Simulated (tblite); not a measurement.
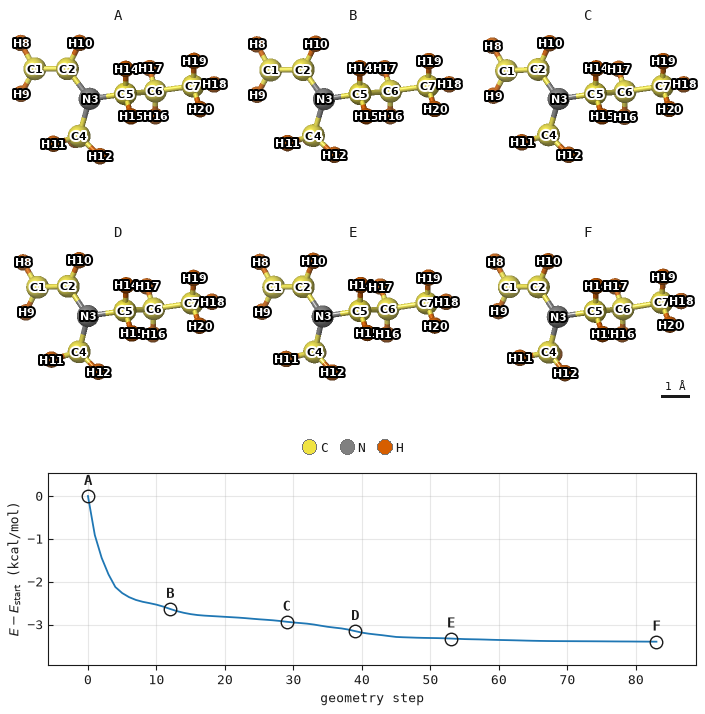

Frames of a relaxation of C₆H₁₃N, marked on the history of the run. The picture is a ball-and-stick view, seen at a tilt.

Method: tblite, GFN2-xTB geometry optimisation, gas phase. 

**What happens along the run?**

The energy falls by 3.40 kcal/mol in 83 geometry steps. An H atom moves most after the best rigid fit: 0.35 Å. Largest moves by element: H 0.35 Å, N 0.27 Å, C 0.18 Å. Some distances before and after: C–N 1.404 → 1.375 Å, C–N 1.461 → 1.443 Å, C–H 1.105 → 1.088 Å, C–H 1.088 → 1.074 Å. Among the angles between lasting bonds that change: N–C–C 109.8° → 113.9°, C–N–C 121.8° → 118.4°, N–C–H 112.0° → 109.1°. From step 0 to 12: an H atom moves most (0.08 Å), energy −2.64 kcal/mol. From step 12 to 29: an H atom moves most (0.10 Å), energy −0.30 kcal/mol. From step 29 to 39: an H atom moves most (0.14 Å), energy −0.22 kcal/mol. From step 39 to 53: an H atom moves most (0.10 Å), energy −0.17 kcal/mol. From step 53 to 83: an H atom moves most (0.12 Å), energy −0.07 kcal/mol.

```csv
step,"E − E(0), kcal/mol"
0,0.00
1,-0.91
2,-1.44
3,-1.83
4,-2.13
5,-2.27
6,-2.36
7,-2.43
8,-2.47
9,-2.50
10,-2.54
14,-2.73
18,-2.80
22,-2.84
25,-2.88
29,-2.94
33,-3.00
37,-3.09
41,-3.21
45,-3.29
48,-3.31
52,-3.32
56,-3.34
60,-3.36
64,-3.38
68,-3.39
71,-3.39
75,-3.39
79,-3.40
83,-3.40
```

Cost: the GFN2-xTB geometry optimisation behind this (20 atoms in its input) took 0.39 s (wall time) on one thread of Arm Neoverse V2, with a peak memory of 0.18 GiB. The host was shared with other jobs.
